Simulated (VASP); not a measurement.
Below: the electronic bands of InP(110).

Level of theory: PBE; plane waves and PAW (In, P), in VASP 6.6.1. Settings: PAW datasets (In, P), PAW release PBE 64, 6×4×1 k-mesh, ENCUT 320 eV, ISMEAR 0, SIGMA 0.03 eV. Semilocal band edges put the valence top too high and the gap too small. Spin-orbit coupling, left out here, would raise the valence top further.

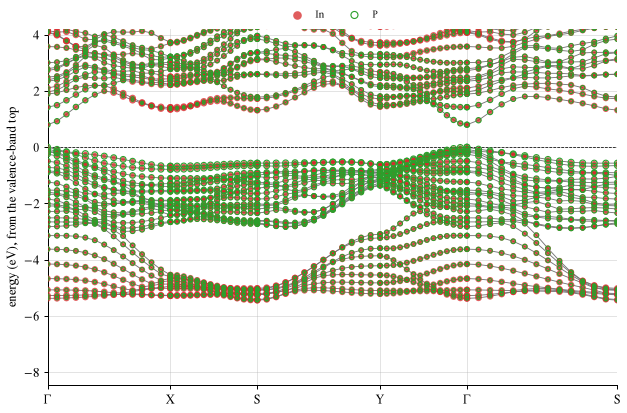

Electronic bands along the path; dots are coloured as in the legend, and their area grows with the weight.

Describe the result.

The path shows a direct gap of 0.80 eV (valence top at Γ, conduction bottom at Γ). The 72 valence electrons fill 36 bands exactly, which allows a gap.

Wall times in the study that this comes from, which may hold more runs than are used here (VASP, PBE, InP), on shared hosts:

| run | atoms | k-mesh | cutoff | hardware | runs | wall time |
| --- | --- | --- | --- | --- | --- | --- |
| relaxation of atoms | 18 | 6×4×1 | 320 eV | 4 MPI ranks of Intel Xeon 6975P-C (Granite Rapids) | 1 | 3.8 min |
| SCF and bands | 18 | 6×4×1 | 320 eV | 4 MPI ranks of Intel Xeon 6975P-C (Granite Rapids) | 1 | 99 s |
| cell relaxation | 2 | 6×6×6 | 350 eV | 4 MPI ranks of Intel Xeon Platinum 8259CL at 2.50GHz (Skylake/Cascade Lake) | 2 | 5.2 to 11 s each |
| SCF | 2 | 13×13×13 | 320 eV | 4 MPI ranks of Intel Xeon Platinum 8259CL at 2.50GHz (Skylake/Cascade Lake) | 1 | 5.2 s |

[Hosts, paths, dates, database ids (printed as entryN), source tags and the programs' standing remarks are cut or masked in the printed files.]

[Runs that stopped without an error message from VASP are left out.]

[In band tables of VASP the shares of atoms and orbitals are scaled to a sum of 1 inside the atoms' spheres.]
